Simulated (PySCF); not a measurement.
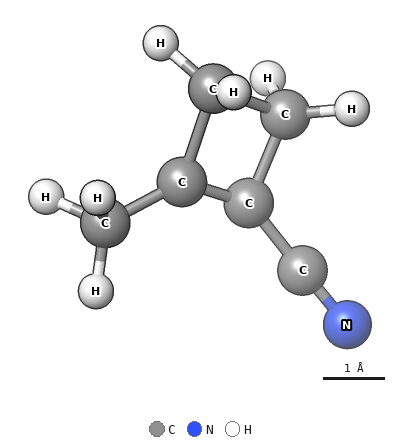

Fig. 1: The input geometry (ball-and-stick view, seen at a tilt). Bond lengths as drawn: C–C 1.35 to 1.70 Å, C–H 1.14 to 1.18 Å and C–N 1.18 Å.

## C6H7N: excited-state calculation

C6H7N, SMILES CC1=C(C#N)CC1, computed with TDDFT B3LYP/def2-SVPD, vertical, gas phase, core orbitals frozen in the response (PySCF 2.14.0).

The geometry comes from this level: GFN2-xTB, normal-mode sample at 1000 K. It belongs to a series of runs on one base structure; here: normal-mode sample 5 at 1000 K.

**The input**
```
{"job": {"kind": "uv", "xc": "B3LYP", "basis": "def2-SVPD", "nstates": 5, "ntriplets": 2}, "charge": 0, "multiplicity": 1}
C     -1.634989    -0.981297     0.585458
C     -0.484419    -0.182216     0.132558
C      0.549371    -0.396365    -0.702497
C      1.483136    -1.409764    -1.143552
N      2.259547    -2.220297    -1.514586
C      1.049271     1.096639    -0.485616
C     -0.040039     1.367932     0.669988
H     -2.684790    -0.615552     0.266369
H     -1.709638    -2.104157     0.402006
H     -1.665164    -0.630426     1.666189
H      2.171399     1.267767    -0.205532
H      0.599804     1.705626    -1.395451
H     -0.978791     2.043441     0.631861
H      0.430145     1.286556     1.744818
```

The first line tells a small driver script what to run in PySCF; the rest is the geometry in Å.

Run as:
```bash
OMP_NUM_THREADS=1 python <driver script> task.json out
```

**Output**
```
coarse grid: 11920 points
cycle   1  E = -287.1704180662  dE =  4.516e-01  |g| = 4.365e-01  |ddm| = 6.128e+00
cycle   2  E = -286.9763445533  dE =  1.941e-01  |g| = 1.017e+00  |ddm| = 1.862e+00
cycle   3  E = -287.2162033174  dE = -2.399e-01  |g| = 1.474e-01  |ddm| = 1.292e+00
cycle   4  E = -287.2215541388  dE = -5.351e-03  |g| = 4.074e-02  |ddm| = 3.338e-01
cycle   5  E = -287.2219663173  dE = -4.122e-04  |g| = 1.147e-02  |ddm| = 9.887e-02
cycle   6  E = -287.2219989255  dE = -3.261e-05  |g| = 3.471e-03  |ddm| = 2.614e-02
cycle   7  E = -287.2220013048  dE = -2.379e-06  |g| = 1.578e-03  |ddm| = 7.414e-03
final grid: 115848 points
cycle   8  E = -287.2783544957  dE = -2.439e-05  |g| = 3.248e-03  |ddm| = 1.307e-01
cycle   9  E = -287.2783474303  dE =  7.065e-06  |g| = 6.135e-03  |ddm| = 1.695e-02
cycle  10  E = -287.2783571103  dE = -9.680e-06  |g| = 8.736e-04  |ddm| = 1.045e-02
cycle  11  E = -287.2783572977  dE = -1.874e-07  |g| = 3.334e-04  |ddm| = 1.830e-03
cycle  12  E = -287.2783573163  dE = -1.858e-08  |g| = 1.828e-04  |ddm| = 6.447e-04
cycle  13  E = -287.2783573237  dE = -7.424e-09  |g| = 2.767e-05  |ddm| = 3.078e-04
cycle  14  E = -287.2783573239  dE = -1.737e-10  |g| = 1.006e-05  |ddm| = 8.229e-05
```

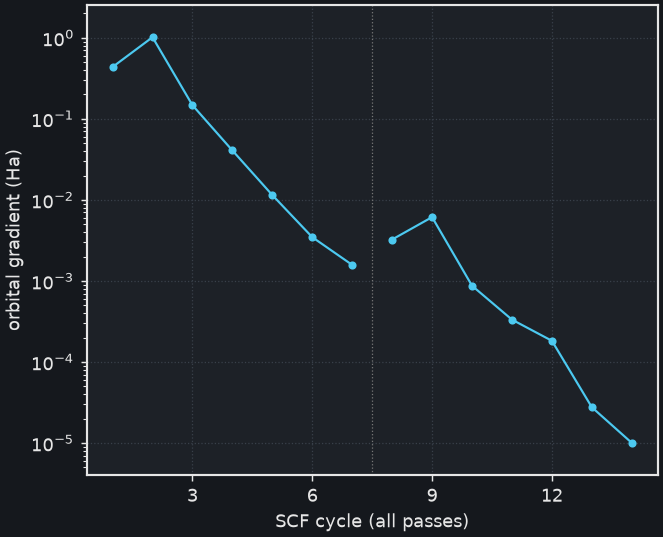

Fig. 2: Convergence of the self-consistent field: orbital gradient against the SCF cycle. The dotted line marks the change from a coarse to the final integration grid. The first 7 cycles use a coarse grid, the final grid takes over at cycle 8, and the field converges after 14 cycles in all.

```
converged SCF energy = -287.2783573239

Static polarisability (au): isotropic 84.812, principal 59.280 81.514 113.643

Singlet excitations
state   eV       nm        f      main configurations
  1   5.0768    244.2   0.11842   H->L 0.56, H-1->L 0.40
  2   5.4154    228.9   0.14294   H-1->L 0.53, H->L 0.34
  3   5.7975    213.9   0.02004   H->L+1 0.89
  4   6.0039    206.5   0.00569   H-2->L 0.96
  5   6.3697    194.6   0.02099   H->L+2 0.96

Triplet excitations (Tamm-Dancoff, eV): 3.2160 4.9049
```

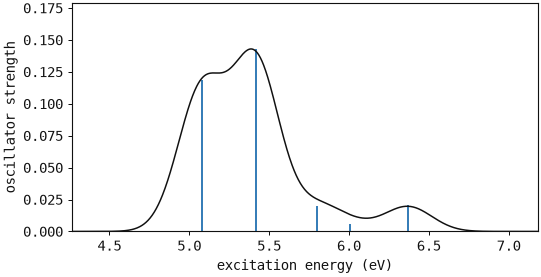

Fig. 3: Computed excitations as sticks (degenerate states added up, dark ones marked on the axis), with a Gaussian envelope of 0.35 eV full width at half maximum, scaled to the tallest. Of the 5 states the lowest lies at 5.08 eV (f = 0.118); the strongest line is at 5.42 eV, or 229 nm (f = 0.143).

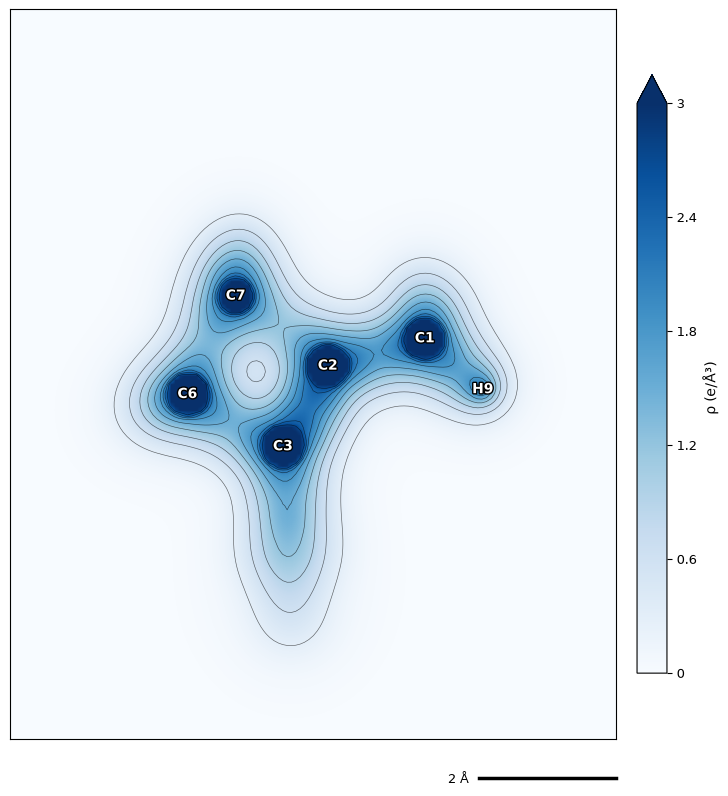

Fig. 4: Total electron density on the plane of atoms C2, C3 and C6. Atoms in the plane: C and H. C–C (1.35 Å): ρ is about 2.2 e/Å³ halfway.

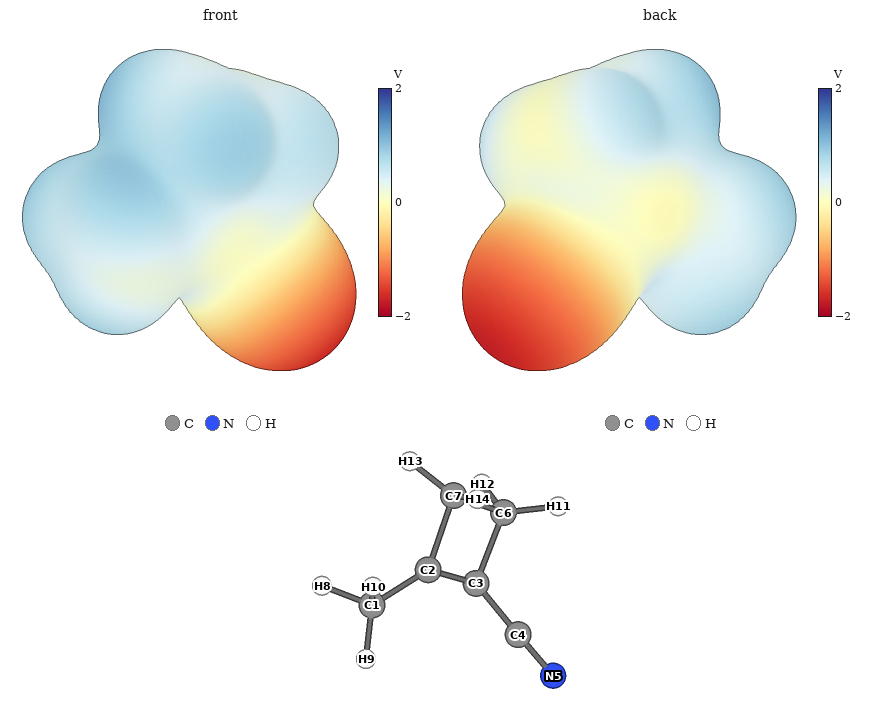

Fig. 5: The molecular electrostatic potential painted on the density surface at 0.001 e/bohr³, seen at a tilt and from behind; the colour scale runs from red (negative) to blue (positive). The bare structure is drawn below in the same view. Its dipole moment is 4.96 D.

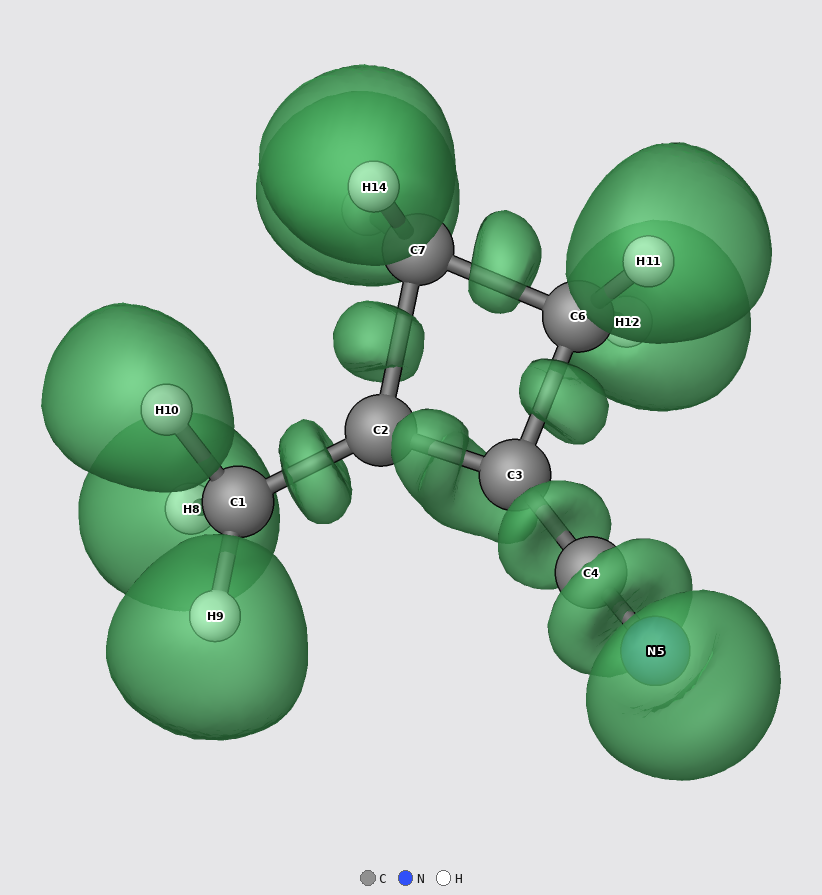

Fig. 6: Isosurface of the electron localisation function at 0.8 (green), seen at a tilt. Core shells and regions of very low density are left out. Along the contacts the grid gives the following. C–N (1.18 Å): the ELF peaks at about 0.85 between the atoms (a multiple bond by its length, whose ELF region spreads away from the axis). C–C (1.35 Å): the ELF peaks at about 0.90 between the atoms (a double or triple bond).

**Summary**

- outcome: converged
- total energy: −287.278357 hartree
- HOMO: −7.22 eV
- LUMO: −1.75 eV
- dipole moment: 4.96 D
- mean polarisability: 84.81 a.u.
- lowest singlet excitation: 5.08 eV
- hardware: 1 CPU thread, shared host
- wall time: 28 s
- peak memory: 0.75 GiB

Hardware used: one thread of Arm Neoverse V1. The machine was shared with other jobs.
